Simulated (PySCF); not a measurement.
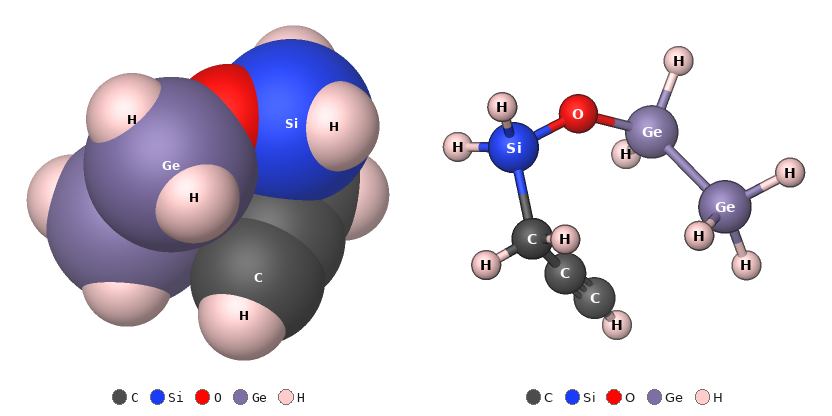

Two views of one molecule.

The geometry was computed by an optimisation with GFN2-xTB. No frequency run is at hand to confirm it as a minimum.

What does the picture show?

The molecule is C₃H₁₀Ge₂OSi. As SMILES it reads `C#CC[SiH2][O][GeH2][GeH3]`. Among its groups: alkyne, Si–H bond, Si–O bond. The point group is C1. Coordination: 2 C linear; 1 C tetrahedral; 1 Si tetrahedral; 1 O bent; 2 Ge tetrahedral.

More results for the same structure follow; atom numbers are the same in all pictures, views and colours differ.

Dipole moment

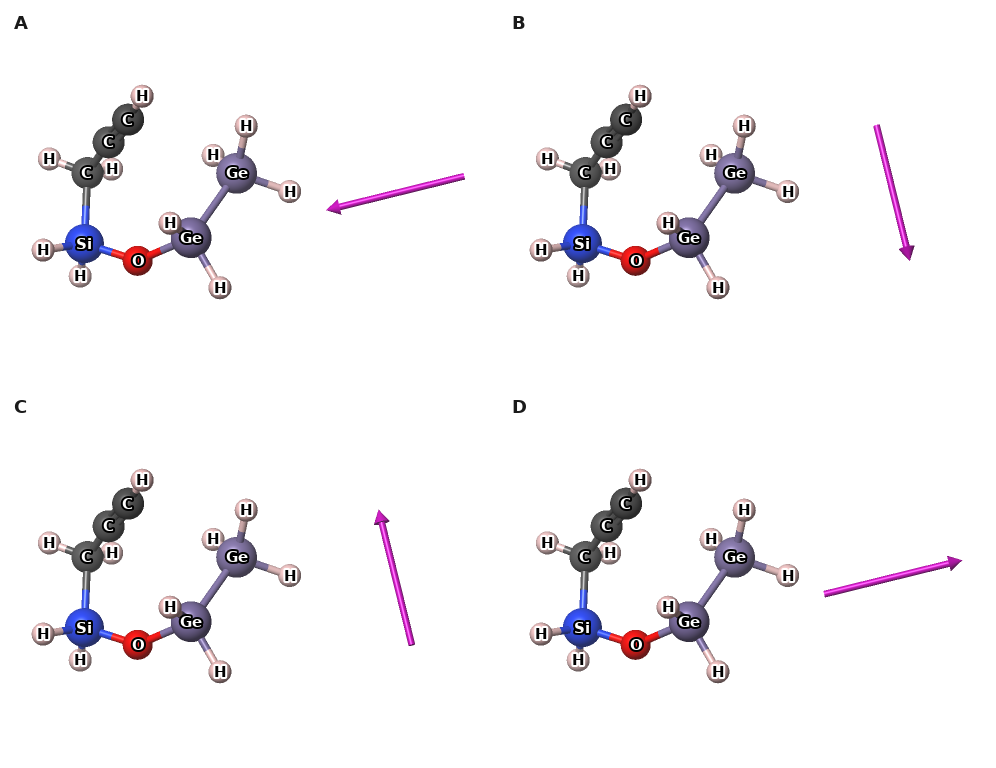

The same molecule four times, each with an arrow. No frequency run is at hand to confirm it as a minimum. Level of theory: PBE0/pcSseg-1, gas phase (PySCF 2.14.0).

**Which arrow points along the dipole moment, from the negative to the positive end?**

C. The dipole moment is 0.98 D.

Charges

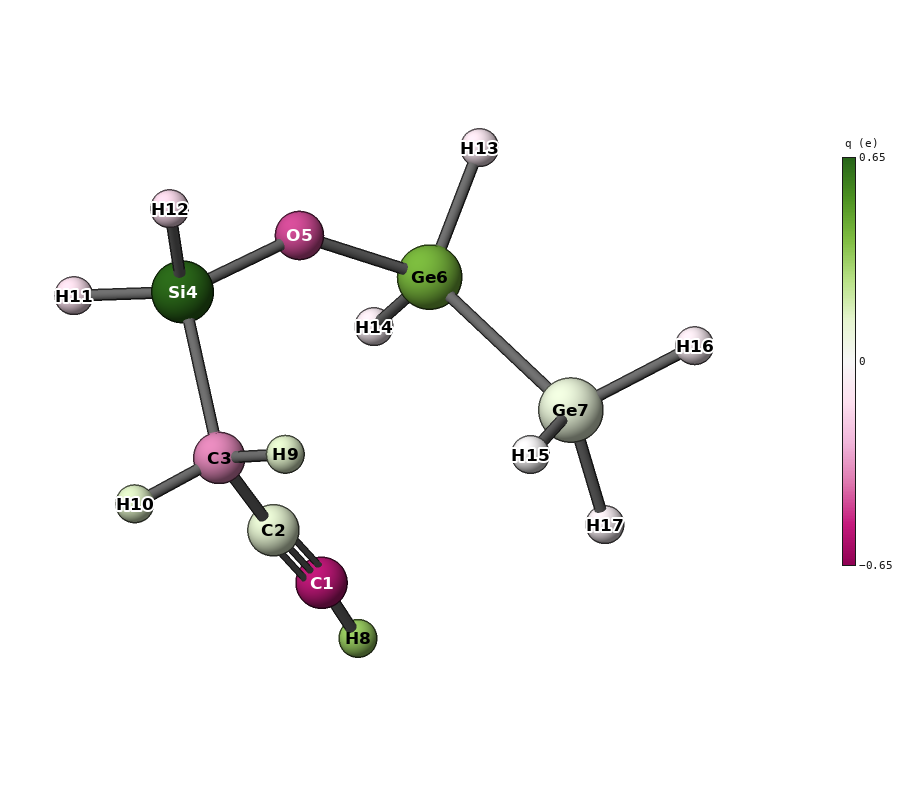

Atoms are coloured by their ESP-fitted charges. No frequency run is at hand to confirm it as a minimum. Level of theory: PBE0/pcSseg-1, gas phase (PySCF 2.14.0).

**Which atom carries the highest charge (most positive or least negative)?**

Si4 (0.63 e).

**And the lowest?**

C1 (−0.53 e).

Give the ESP-fitted charges atom by atom.

| atom | value (e) |
| --- | --- |
| C1 | −0.53 |
| C2 | 0.12 |
| C3 | −0.35 |
| Si4 | 0.63 |
| O5 | −0.45 |
| Ge6 | 0.41 |
| Ge7 | 0.10 |
| H8 | 0.33 |
| H9 | 0.13 |
| H10 | 0.14 |
| H11 | −0.12 |
| H12 | −0.14 |
| H13 | −0.08 |
| H14 | −0.06 |
| H15 | −0.01 |
| H16 | −0.06 |
| H17 | −0.04 |

NMR shielding

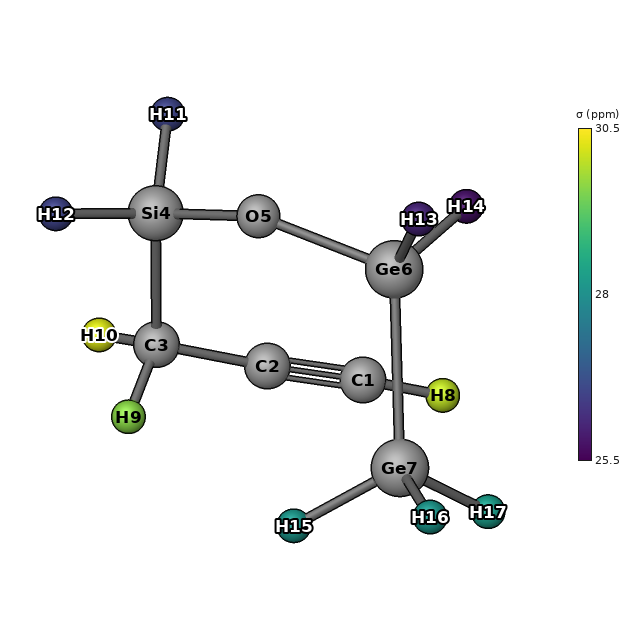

Atoms are coloured by their isotropic NMR shieldings (H only, the others grey). No frequency run is at hand to confirm it as a minimum. Properties computed with GIAO PBE0/pcSseg-1 NMR shielding, non-relativistic, gas phase (PySCF 2.14.0).

**Which H atom is the most shielded (lowest chemical shift)?**

H10 (30.19 ppm).

**Which H atom is the least shielded (highest chemical shift)?**

H14 (25.76 ppm).

**How wide is the range of H shifts?**

4.43 ppm.

List the isotropic NMR shieldings of the H atoms.

```tsv
atom	σ (ppm)
H8	30.01
H9	29.61
H10	30.19
H11	26.54
H12	26.53
H13	26.03
H14	25.76
H15	28.15
H16	28.13
H17	28.26
```

Bond orders

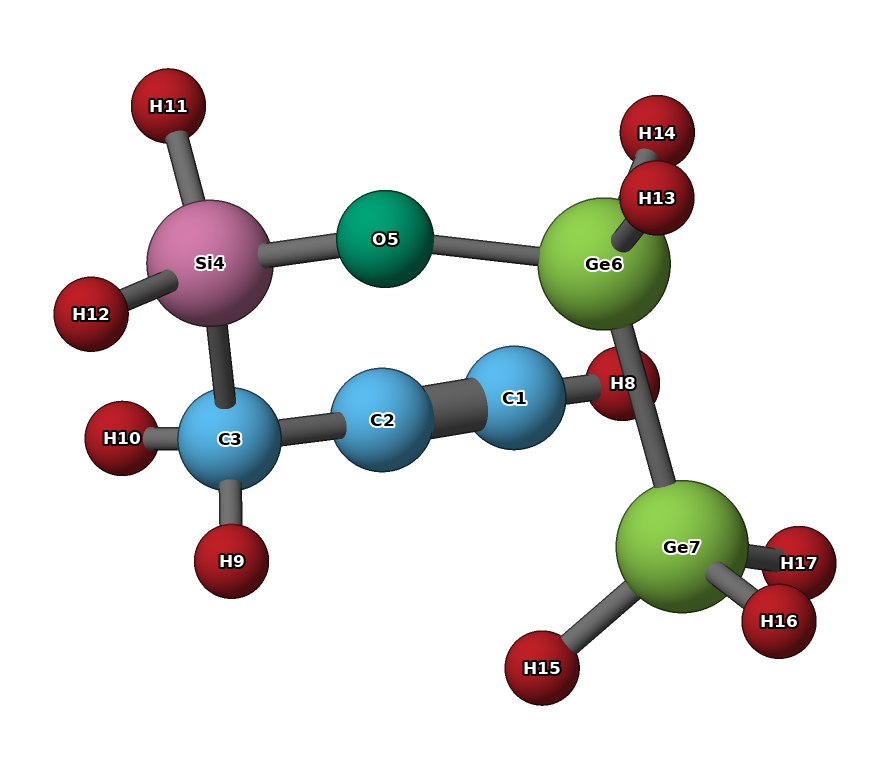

The thickness of each stick grows with its Mayer bond order. No frequency run is at hand to confirm it as a minimum. Method: PBE0/pcSseg-1 (PySCF 2.14.0).

**Which bond between heavy atoms has the highest Mayer bond order?**

C1–C2, 2.56, at a length of 1.202 Å.

**Which bond between heavy atoms has the lowest Mayer bond order?**

O5–Ge6, 0.71, at 1.763 Å.

List the Mayer bond orders of C1–C2, C2–C3, C3–Si4, Si4–O5, O5–Ge6, Ge6–Ge7 (bonds between heavy atoms, one of each equivalent set).

| bond | Mayer order | length (Å) |
| --- | --- | --- |
| C1–C2 | 2.56 | 1.202 |
| C2–C3 | 1.12 | 1.438 |
| C3–Si4 | 0.82 | 1.921 |
| Si4–O5 | 1.02 | 1.615 |
| O5–Ge6 | 0.71 | 1.763 |
| Ge6–Ge7 | 0.89 | 2.380 |

The geometry is semi-empirical. Around Ge, Si such bond lengths and angles can be off by a tenth of an ångström or more and by several degrees, and values that hang on the shape move with them.

The PBE0/pcSseg-1 NMR shielding run behind this (17 atoms in its input) needed 45 s on one thread of AMD EPYC 9R45, with a peak memory of 1.1 GiB. The host was shared with other jobs.
